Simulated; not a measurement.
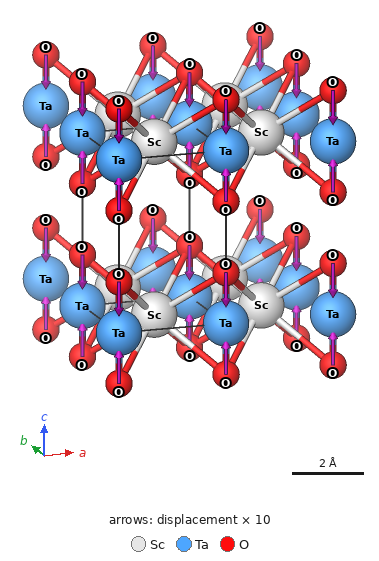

A relaxation of a crystal of ScTaO2 (a generated structure, set up in P4/mmm) (coarse preliminary run). The starting structure is drawn; purple arrows show the displacements (the part carried along by the change of the cell is left out), magnified 10 times.

A ball-and-stick model of the cell of the calculation, repeated 2 × 2 × 1 with one cell outlined, seen slightly off an axis.

Level of theory: DFT PBE, scalar-relativistic, plane waves, PAW. (plane-wave cutoff 420 eV; k-point mesh 6 × 6 × 4; occupations gaussian; smearing width 0.1 eV; no spin polarisation; cell and atoms relaxed; force threshold 0.04 eV/Å; at most 70 steps)

### What did the optimiser do to the structure, and how much energy did it gain?

The largest moves relative to the cell, 0.10 Å, are those of O atoms. Sc and Ta stay in place. The volume changes by +103.7 %, with a = b 3.225 → 4.032 Å (+25.0 %), c 5.097 → 6.644 Å (+30.3 %). Among the contacts that change: Sc–Sc 3.225 → 4.032 Å, Ta–Ta 3.225 → 4.032 Å, O–Sc 2.729 → 3.399 Å, Sc–Ta 2.281 → 2.851 Å. The space group stays P4/mmm (No. 123). Over 13 accepted moves (16 points after the start) the energy falls by 3544 meV per atom. Largest force component: 31 eV/Å at the start, 0.008 eV/Å at the end. Pressure: 156.83 GPa at the start and 0.06 GPa at the end. At 3 points the geometry stayed and the basis and grid were re-selected for the new cell (energy shift of 184 meV per atom at most each time). The run took 56 s on 1 thread of Arm Neoverse V2 (shared host), peak memory 0.41 GiB.

Limits of the set-up: layers or molecules are held without a dispersion correction, so their spacing is unreliable.
